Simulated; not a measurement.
# Generalised stacking fault on (112) of a Nb-Li solid solution (54 atoms): cost and accuracy of settings

Aim: see how far forces, energy and pressure of generalised stacking fault on (112) of a Nb-Li solid solution (54 atoms) move when the settings change, and what each change costs. A setting counts as converged where the r.m.s. difference of forces stays under 1 % of the r.m.s. force.

Main program and level: unnamed code; Kohn-Sham DFT, PBE, PAW (set soft_2), plane waves.

### 1. Starting point

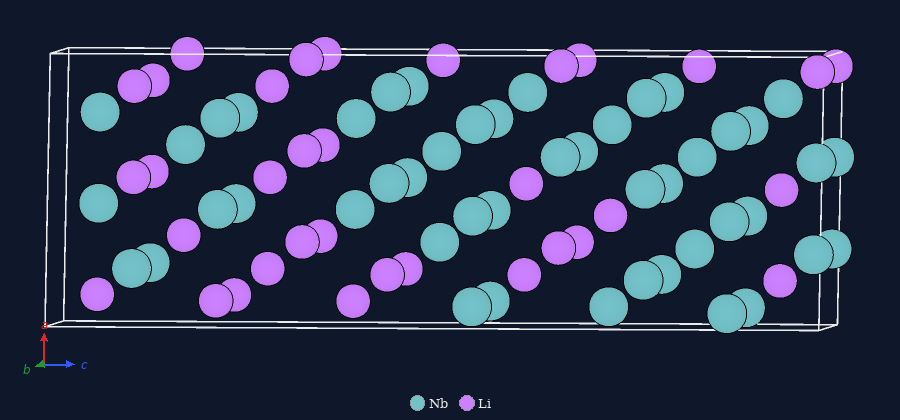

The starting structure, seen from the side, with the c axis across the page (niobium teal, lithium purple). Some periodic images of atoms are drawn too.

The cell holds 54 atoms: 30 Nb and 24 Li. Cell: a = 8.820 Å, b = 4.801 Å, c = 25.152 Å, α = 90.0°, β = 88.9°, γ = 90.0°. It derives from Nb and Li. Bcc Nb lattice (a = 3.3949 Å, the value set for the mixture), cell with z along [112], 3 x 1 x 3 periods; the third cell vector is tilted by 0.167 of 1/2<111> (its sense, twinning or antitwinning, isn't checked) and lengthened by 0.2 Å, so the cell holds one fault; displaced by a Gaussian of 0.01 Å; 24 of 54 Nb sites given to Li at random (lattice constant by Vegard's rule between Nb and Li).

What the set-up can't give: The cell is under 6 Å thick along one periodic direction, so every atom has periodic images of itself close by, which move with it. The host structure and its lattice constant were typed by rule, without a check against the phase diagram.

### 2. Plane-wave single point

The first run fixes the reference, at a cutoff of 420 eV.

Input file input.yaml:

```yaml
crystal:
  lattice:
    - [8.82021, 0.0, 0.0]
    - [0.0, 4.80111, 0.0]
    - [0.49005, 0.0, 25.14732]
  atoms:
    - { symbol: Nb, position: [0.61313, 0.99947, 0.99218] }
    - { symbol: Nb, position: [0.27701, 0.00111, 0.99115] }
    - { symbol: Li, position: [0.94597, 0.00176, 0.9917] }
    - { symbol: Nb, position: [0.77575, 0.49721, 0.05379] }
    - { symbol: Nb, position: [0.44201, 0.50134, 0.05439] }
    - { symbol: Li, position: [0.1088, 0.50079, 0.05474] }
    - { symbol: Li, position: [0.88205, 0.00146, 0.10948] }
    - { symbol: Li, position: [0.54821, 0.00013, 0.11046] }
    - { symbol: Nb, position: [0.2146, 0.99986, 0.11033] }
    - { symbol: Nb, position: [0.65816, 0.49904, 0.16508] }
    - { symbol: Li, position: [0.32667, 0.5014, 0.16508] }
    - { symbol: Li, position: [0.99054, 0.49827, 0.1651] }
    - { symbol: Nb, position: [0.76621, 0.99869, 0.22063] }
    - { symbol: Nb, position: [0.4325, 0.00201, 0.21994] }
    - { symbol: Li, position: [0.09794, 0.99825, 0.21994] }
    - { symbol: Li, position: [0.874, 0.50004, 0.27551] }
    - { symbol: Li, position: [0.5399, 0.49971, 0.27512] }
    - { symbol: Li, position: [0.20555, 0.50076, 0.27439] }
    - { symbol: Li, position: [0.64809, 0.00071, 0.33064] }
    - { symbol: Li, position: [0.3149, 0.00508, 0.33017] }
    - { symbol: Li, position: [0.9825, 0.99838, 0.3307] }
    - { symbol: Nb, position: [0.75676, 0.50104, 0.38487] }
    - { symbol: Nb, position: [0.42391, 0.49757, 0.3858] }
    - { symbol: Li, position: [0.08817, 0.49898, 0.38556] }
    - { symbol: Nb, position: [0.86489, 0.00098, 0.44071] }
    - { symbol: Nb, position: [0.53071, 0.00081, 0.44102] }
    - { symbol: Li, position: [0.19632, 0.00361, 0.44099] }
    - { symbol: Nb, position: [0.63823, 0.501, 0.49625] }
    - { symbol: Nb, position: [0.30542, 0.4988, 0.49601] }
    - { symbol: Li, position: [0.97116, 0.50142, 0.49596] }
    - { symbol: Nb, position: [0.74729, 0.99869, 0.55094] }
    - { symbol: Nb, position: [0.41235, 0.00473, 0.54988] }
    - { symbol: Nb, position: [0.08031, 0.00037, 0.55086] }
    - { symbol: Nb, position: [0.85541, 0.50211, 0.60604] }
    - { symbol: Li, position: [0.52119, 0.50218, 0.6064] }
    - { symbol: Li, position: [0.1876, 0.50218, 0.60614] }
    - { symbol: Nb, position: [0.62917, 0.99371, 0.6612] }
    - { symbol: Li, position: [0.29728, 0.99922, 0.66148] }
    - { symbol: Li, position: [0.96334, 0.00199, 0.66046] }
    - { symbol: Nb, position: [0.7382, 0.49864, 0.71581] }
    - { symbol: Li, position: [0.40653, 0.50163, 0.71604] }
    - { symbol: Nb, position: [0.07243, 0.50192, 0.71598] }
    - { symbol: Nb, position: [0.84699, 0.99908, 0.77107] }
    - { symbol: Nb, position: [0.51348, 0.99828, 0.77183] }
    - { symbol: Nb, position: [0.18089, 0.00102, 0.77176] }
    - { symbol: Nb, position: [0.62141, 0.50165, 0.82658] }
    - { symbol: Nb, position: [0.28539, 0.50277, 0.82574] }
    - { symbol: Li, position: [0.95372, 0.50352, 0.82697] }
    - { symbol: Nb, position: [0.72728, 0.00143, 0.88108] }
    - { symbol: Nb, position: [0.39614, 0.00151, 0.88147] }
    - { symbol: Nb, position: [0.06007, 0.00062, 0.88076] }
    - { symbol: Nb, position: [0.8368, 0.49809, 0.93645] }
    - { symbol: Li, position: [0.50258, 0.50147, 0.93643] }
    - { symbol: Li, position: [0.17019, 0.50072, 0.93671] }
kpoints:
  mp_grid: { grid: [2, 4, 1] }
hamiltonian:
  xc: pbe
scf:
  occupations: { method: methfessel_paxton, width: 0.15 }
output:
  forces: true
  stress: true
  populations: true
  dos:
    method: { smearing: { sigma: 0.15 } }
    de: 0.1
    projected: { site_lists: { Li: [Li], Nb: [Nb] } }
  eigenvalues: true
  write_density: true
  write_potential: true
  volumetric_format: npy
```

Started as:

```
$ dft run input.yaml --threads 8 --pin off --max-ram 15872MiB --backend cpu --events-out ev --progress --plain --runs-dir out
```

Numbers of over 12 decimals in the logs are rounded to 6 here.

What it wrote:

```text
Engine: dft, x86_64-unknown-linux-gnu
Pseudopotentials: kind: paw
Pseudopotential: Nb, paw, valence charge 13, recommended cutoff 420 eV (normal), Nb.paw
Pseudopotential: Li, paw, valence charge 3, recommended cutoff 420 eV (normal), Li.paw
Functional definition: PBE
  parameter kappa = 0.804
  parameter beta = 0.066725
  exchange = pbe_x(kappa = kappa, mu = beta*pi^2/3)
  correlation = pbe_c(beta = beta)
Crystal: 54 atoms, lattice volume = 1064.908 Å³
Basis set: ecut = 420 eV, 20749 PW (Γ), exchange–correlation on 120×72×360 points (8 copies of the dense FFT grid, shifted against one another)
Bands: 285, of which v1, the nominal top of the filled ones, is band 231 counted from 1 (230 counted from 0)
Symmetry: 1 space group operations
Space group: P1 (ITA 1), of the structure as read, at distance tolerance 1.0e-4 Å
k-points: 6 of 8 (time reversal used)
Non-local potential: Nb, projectors of the file, l = 0: 3, l = 1: 2, l = 2: 2, l = 3: 1
Non-local potential: Li, projectors of the file, l = 0: 3, l = 1: 2, l = 2: 1
PAW form: soft (Blöchl's): semilocal exchange-correlation on the pseudo side does not see the compensation charge
PAW one-centre angular grid: Nb, 590 points (default); XC on 64 Gauss nodes
PAW one-centre angular grid: Li, 110 points (default); XC on 64 Gauss nodes
Initial density: superposition of atomic densities (neutral atoms: chi_scale 0, normalization atom), corrected by the library's trained network
Initial wavefunctions: pseudopotential atomic-orbital guess
Functional: x = pbe(κ = 0.804, μ = 0.219515), c = pbe(β = 0.066725)
SCF iter   1: F=—  HF=-141453.124959 eV  |F-HF|=—  |Δ(HF+E_count)|=         —  Δρ=8.95e-3  dr2=3.40e1  ethr=1.77e-3  ⟨swp⟩=9.8  Hψ=8148  notcnv=0
preconditioner: auto → Kerker (q_TF=auto, 2.374 Å⁻¹)  [metal: Δε(μ)=0.026 eV  Ē_g=2.511 eV  σ=0.150 eV  W_gap=0.14  n_scr=236 (ndim 8)  ℏωp=15.0 eV  f_vac=0.000  D(μ)=69.68/eV (n_scr^D=738)]
SCF iter   2: F=—  HF=-141452.986504 eV  |F-HF|=—  |Δ(HF+E_count)|=   1.38e-1  S|Δr|=    0.00e0  Δρ=3.85e-3  dr2=5.04e0  ethr=1.77e-3  ⟨swp⟩=1.0  Hψ=1968  notcnv=0  defer=1
SCF iter   3: F=—  HF=-141452.938539 eV  |F-HF|=—  |Δ(HF+E_count)|=   4.80e-2  S|Δr|=    0.00e0  Δρ=1.03e-3  dr2=4.91e-2  ethr=1.09e-3  ⟨swp⟩=1.0  Hψ=1573  notcnv=0  defer=1
SCF iter   4: F=—  HF=-141452.936518 eV  |F-HF|=—  |Δ(HF+E_count)|=   2.02e-3  S|Δr|=    0.00e0  Δρ=3.47e-4  dr2=4.51e-3  ethr=1.06e-5  ⟨swp⟩=1.8  Hψ=1702  notcnv=0  defer=1
SCF iter   5: F=—  HF=-141452.936267 eV  |F-HF|=—  |Δ(HF+E_count)|=   2.52e-4  S|Δr|=    0.00e0  Δρ=1.12e-4  dr2=5.76e-4  ethr=9.76e-7  ⟨swp⟩=2.0  Hψ=2036  notcnv=0  defer=1
SCF iter   6: F=—  HF=-141452.936235 eV  |F-HF|=—  |Δ(HF+E_count)|=   3.17e-5  S|Δr|=    0.00e0  Δρ=4.61e-5  dr2=9.39e-5  ethr=1.25e-7  ⟨swp⟩=2.0  Hψ=1919  notcnv=0  defer=1
SCF iter   7: F=—  HF=-141452.936070 eV  |F-HF|=—  |Δ(HF+E_count)|=   1.64e-4  S|Δr|=    0.00e0  Δρ=1.27e-5  dr2=5.38e-6  ethr=2.03e-8  ⟨swp⟩=2.0  Hψ=2194  notcnv=0  defer=1
SCF iter   8: F=—  HF=-141452.936070 eV  |F-HF|=—  |Δ(HF+E_count)|=   3.83e-7  S|Δr|=    0.00e0  Δρ=4.32e-6  dr2=6.52e-7  ethr=1.17e-9  ⟨swp⟩=2.0  Hψ=2127  notcnv=0  defer=1
SCF iter   9: F=-141452.936070 eV  HF=-141452.936070 eV  |F-HF|=3.92e-8  |Δ(HF+E_count)|=   4.12e-8  S|Δr|=    0.00e0  Δρ=1.33e-6  dr2=5.73e-8  ethr=2.16e-11  ⟨swp⟩=15.5  Hψ=10854  notcnv=0
SCF 1 converged in 9 iterations: F = -141452.936070 eV  dr2 = 5.73e-8
  greatest PAW one-centre occupation: 1.000 electrons in one spin orbital (limit 2), on the Li atom at site 47 (counted from 0), in its partial waves of l = 0
SCF converged after 9 iterations
Stability not checked: this state was not tested for a lower state beside it, because cold or Methfessel-Paxton smearing, or corrected tetrahedra, fill the levels in a way that the test cannot read (fill_not_monotonic; see scf.lower_state_search)
Free energy (F): -141452.936070 eV
Harris-Foulkes:  -141452.936070 eV  (|F-HF|=3.92e-8)
Internal energy: -141452.926994 eV  (E = F + TS)
E sigma→0 (E₀):  -141452.933801 eV
Entropy (-TS):   -0.009076 eV (-0.168 meV/atom)
Fermi energy:    9.213919 eV
--- Per-component energies (eV) ---
  E_band       = -6988.618678
  E_kinetic    = 12196.366587
  E_local      = -53627.256502  (includes V_loc(G=0)·N_el)
  E_nonlocal   = 2818.703122
  E_hartree    = 20878.170860
  E_xc         = -5439.571600
  E_vxc        = -6607.140097  (∫ρ·V_xc dr)
  E_paw        = -92703.798584  (= ΣΔE_a)
  E_vpaw       = -3525.624864  (= ΣTr[D̂ρ^β])
  E_aug_tail   = 0.000569  (compensation charges beyond the density's cutoff)
  E_ewald      = -25575.541446
  E_smearing   = -0.009076  (= −TS)
  E_closure    = -0.000000  (closes the sum)
  Σ components = -141452.936070   (vs F -141452.936070, Δ=0.00e0)
--- Forces (eV/Å), atoms counted from 1 ---
  atom   1  Nb    -0.02810560     0.02358928     0.22102387
  atom   2  Nb     1.49384947    -0.00740735     1.19801203
  atom   3  Li     0.01065171    -0.03511328     0.31390889
  atom   4  Nb    -1.94764376     0.04704706    -0.91271749
  atom   5  Nb     0.13359026    -0.01028315    -0.28038995
  atom   6  Li    -0.01277197    -0.00623332    -0.28292264
  atom   7  Li    -0.23128354    -0.03961990     0.03370089
  atom   8  Li     0.32906536     0.00078049    -0.08443923
  atom   9  Nb     1.69935803     0.02050017    -1.07114112
  atom  10  Nb    -0.44372037    -0.01035502     0.18902275
  atom  11  Li    -0.22206469    -0.00526380     0.03593331
  atom  12  Li     0.04427967     0.00986478    -0.12621468
  atom  13  Nb    -2.08792752     0.01615967    -1.06944364
  atom  14  Nb     1.84389699    -0.01102908    -1.24645326
[...]
atom  53  Li    -0.18583170    -0.01148061     0.08173215
  atom  54  Li     0.18955610     0.00062386     0.10084816
  max |Σ_I F_I| component: 4.89e-5 eV/Å
--- Stress (GPa, compression-positive) ---
      -11.027441       0.023962       0.102789
        0.023962     -10.293802       0.040247
        0.102789       0.040247     -10.264344
  P = ⅓ Tr σ = -10.5285 GPa (-105.285 kbar)
--- Band table (eV; the first three rows and the last of 6) ---
  k-point 0: bands = ["-45.8584", "-45.8521", "-45.8294", "-45.7239", [... 269 levels ...], "11.0188", "11.0437", "11.0957", "11.1298", "11.1899", "11.2322", "11.2375", "11.3273", "11.3783", "11.3932", "11.4691", "11.5472"]
[...]
--- Löwdin populations: 54 sites ---
  site symbol       q [e]
     0     Nb     12.9754
     1     Nb     13.2052
     2     Li      2.6227
[...]
53     Li      2.6244
  spilling = 0.008256 (of n_electrons = 462.000000)
```

The job ended after 39 s (8 threads of Intel Xeon Platinum 8175M at 2.50GHz (Skylake/Cascade Lake), shared host; peak memory 5.7 GiB).

Numbers from this run:

* free energy: -141452.9361 eV
* free energy per atom: -2619.4988 eV/atom
* SCF cycles: 9
* pressure: -10.53 GPa
* r.m.s. force component: 0.5259 eV/Å
* longest force: 2.536 eV/Å
* Fermi energy: 9.214 eV
* levels partly filled by over 2 per cent: 46
* spilling of the projection: 0.008256

The r.m.s. force component of 0.53 eV/Å and the pressure of -11 GPa set the scale for the differences below.

### 3. Support functions high

With localised support functions most steps grow linearly with size, though the diagonalisation grows faster unless the density matrix is cut; this run measures error and cost at this size. The level high gives here a grid of 48×24×120 points and a radius of 4.83 Å.

This step: Kohn-Sham DFT, PBE, PAW (set soft_2), localised support functions (high).

input.yaml, the sections that differ from step 2:

```yaml
scf:
  occupations: { method: methfessel_paxton, width: 0.15 }
  eigensolver: { kind: { support_functions: { accuracy: high } } }
  mixing: { beta: 0.2 }
  max_iter: 150
output:
  forces: true
  stress: true
# crystal, kpoints, hamiltonian: as in step 2
```

What it wrote:

```text
Warning: scf.eigensolver.kind.support_functions: disabling space-group detection — the functions' gradient is summed over unrotated k-points, so no spatial operation reduces the k-mesh or symmetrises the density; time reversal is kept, so that k and −k are solved as one point where they differ and the mesh holds both, and exact exchange and, on two spinor components, a DFT+U term hold to it where the run has them: [...]
settings of this run that can trade accuracy for cost: scf.eigensolver.kind.support_functions [...]
[...]
Crystal: 54 atoms, lattice volume = 1064.908 Å³
Basis set: ecut = 420 eV, 20749 PW (Γ), exchange–correlation on 128×72×360 points (8 copies of the dense FFT grid, shifted against one another)
Bands: 278, of which v1, the nominal top of the filled ones, is band 231 counted from 1 (230 counted from 0)
Symmetry: 1 space group operations
k-points: 6 of 8 (time reversal used)
[...]
Eigensolver: Support functions (high, 48×24×120 points, laid for a spacing of at most 0.212739 Å, radius 4.831789 Å, 1 species' potentials softened for the grid, 2 wholly corrected for its errors in the mean over positions, 2 with the egg-box correction, energy correction by stochastic trace)
[...]
SCF iter   1: F=—  HF=-141478.420262 eV  |F-HF|=—  |Δ(HF+E_count)|=         —  Δρ=7.61e-2  dr2=1.80e2  ethr=1.00e-1
[...]
SCF iter  21: F=—  HF=-141452.957079 eV  |F-HF|=—  |Δ(HF+E_count)|=   5.91e-5  S|Δr|=    0.00e0  Δρ=4.77e-6  dr2=2.65e-7  ethr=1.11e-10  κ⁻¹=1.0e-5(r=7)
SCF iter  22: F=-141452.957130 eV  HF=-141452.957130 eV  |F-HF|=4.23e-8  |Δ(HF+E_count)|=   5.16e-5  S|Δr|=    0.00e0  Δρ=2.55e-6  dr2=1.04e-7  ethr=5.73e-11
SCF 1 converged in 22 iterations: F = -141452.958427 eV  dr2 = 1.04e-7
[...]
SCF converged after 22 iterations
[...]
Free energy (F): -141452.958427 eV
[...]
Internal energy: -141452.949374 eV  (E = F + TS)
E sigma→0 (E₀):  -141452.956163 eV
Entropy (-TS):   -0.009053 eV (-0.168 meV/atom)
Fermi energy:    9.213855 eV
[...]
Σ components = -141452.958427   (vs F -141452.958427, Δ=0.00e0)
--- Forces (eV/Å), atoms counted from 1 ---
  atom   1  Nb    -0.02801045     0.02360673     0.22116287
  atom   2  Nb     1.49361231    -0.00740827     1.19777594
  atom   3  Li     0.01071679    -0.03509709     0.31389496
  atom   4  Nb    -1.94752092     0.04702481    -0.91238446
[...]
atom  54  Li     0.18958186     0.00062581     0.10092216
  max |Σ_I F_I| component: 4.52e-4 eV/Å
--- Stress (GPa, compression-positive) ---
      -11.029315       0.023952       0.102806
        0.023952     -10.295942       0.040237
        0.102807       0.040237     -10.266990
  P = ⅓ Tr σ = -10.5307 GPa (-105.307 kbar)
--- Band table (eV; the first three rows and the last of 6) ---
[...]
guard bands above this table: 31 of the run's 278 bands (output.publish_guard_bands: true publishes all)
[...]
```

Wall time 3.6 min (8 threads); peak memory 3.8 GiB.

The program notes that the band table was not solved further than the SCF left it and it switched symmetry off.

Keys that differ from the reference: support_functions.accuracy = "high", scf.max_iter = 150 and scf.mixing.beta = 0.2.

Forces differ from the reference by 0.11 meV/Å r.m.s., 0.021 % of their size, well within a tolerance of 1 %; the energy by -0.41 meV/atom. It took 3.6 min and 22 cycles; the reference's time can't be set against it, since the two runs asked for unlike analyses.

### 4. Cutoff 600 eV

A higher cutoff tests whether the basis of the reference is converged. It goes from 420 to 600 eV.

This step: Kohn-Sham DFT, PBE, PAW (set soft_2), plane waves.

input.yaml, the sections that differ from step 3:

```yaml
scf:
  occupations: { method: methfessel_paxton, width: 0.15 }
output:
  forces: true
  stress: true
  populations: true
  dos:
    method: { smearing: { sigma: 0.1 } }
    de: 0.1
    projected: { site_lists: { Li: [Li], Nb: [Nb] } }
  eigenvalues: true
basis:
  ecutwfc: "600 eV"
# crystal, kpoints, hamiltonian: as in step 3
```

What it wrote:

```text
[...]
Crystal: 54 atoms, lattice volume = 1064.908 Å³
Basis set: ecut = 600 eV, 35573 PW (Γ), exchange–correlation on 144×80×432 points (8 copies of the dense FFT grid, shifted against one another)
Bands: 285, of which v1, the nominal top of the filled ones, is band 231 counted from 1 (230 counted from 0)
Symmetry: 1 space group operations
[...]
k-points: 6 of 8 (time reversal used)
[...]
SCF iter   1: F=—  HF=-141453.134966 eV  |F-HF|=—  |Δ(HF+E_count)|=         —  Δρ=8.95e-3  dr2=3.41e1  ethr=1.77e-3  ⟨swp⟩=9.8  Hψ=7736  notcnv=0
[...]
SCF iter   8: F=—  HF=-141452.957358 eV  |F-HF|=—  |Δ(HF+E_count)|=   2.55e-7  S|Δr|=    0.00e0  Δρ=3.81e-6  dr2=4.85e-7  ethr=1.02e-9  ⟨swp⟩=2.0  Hψ=2110  notcnv=0  defer=1
SCF iter   9: F=-141452.957358 eV  HF=-141452.957358 eV  |F-HF|=4.61e-8  |Δ(HF+E_count)|=   2.76e-8  S|Δr|=    0.00e0  Δρ=1.23e-6  dr2=6.07e-8  ethr=2.16e-11  ⟨swp⟩=11.3  Hψ=6935  notcnv=0
SCF 1 converged in 9 iterations: F = -141452.957358 eV  dr2 = 6.07e-8
[...]
SCF converged after 9 iterations
[...]
Free energy (F): -141452.957358 eV
[...]
Internal energy: -141452.948280 eV  (E = F + TS)
E sigma→0 (E₀):  -141452.955088 eV
Entropy (-TS):   -0.009077 eV (-0.168 meV/atom)
Fermi energy:    9.213848 eV
[...]
Σ components = -141452.957358   (vs F -141452.957358, Δ=0.00e0)
--- Forces (eV/Å), atoms counted from 1 ---
  atom   1  Nb    -0.02816189     0.02358931     0.22103245
  atom   2  Nb     1.49391113    -0.00740939     1.19798361
  atom   3  Li     0.01066372    -0.03511011     0.31382213
  atom   4  Nb    -1.94774064     0.04704153    -0.91266571
[...]
atom  54  Li     0.18956199     0.00062345     0.10081646
  max |Σ_I F_I| component: 7.13e-5 eV/Å
--- Stress (GPa, compression-positive) ---
      -11.029378       0.023952       0.102815
        0.023952     -10.295690       0.040235
        0.102815       0.040235     -10.266225
  P = ⅓ Tr σ = -10.5304 GPa (-105.304 kbar)
--- Band table (eV; the first three rows and the last of 6) ---
[...]
--- Löwdin populations: 54 sites ---
  site symbol       q [e]
     0     Nb     12.9753
     1     Nb     13.2051
     2     Li      2.6226
[...]
53     Li      2.6243
  spilling = 0.008262 (of n_electrons = 462.000000)
```

Run time: 57 s. Hardware: 8 threads; peak memory 9 GiB.

Forces differ from the reference by 0.048 meV/Å r.m.s., 0.0092 % of their size, well within a tolerance of 1 %; the energy by -0.39 meV/atom. It took 57 s and 9 cycles; the reference's time can't be set against it, since the two runs asked for unlike analyses.

[end of part 1 of 3]

[Logs are printed without paths, hosts, clocks, repeated set-up lines and the standing remarks that a program may print on its own settings, such as how far it seeks lower states.]

[Hosts, paths, dates, database ids (printed as entryN), source tags and the programs' standing remarks are cut or masked in the printed files.]
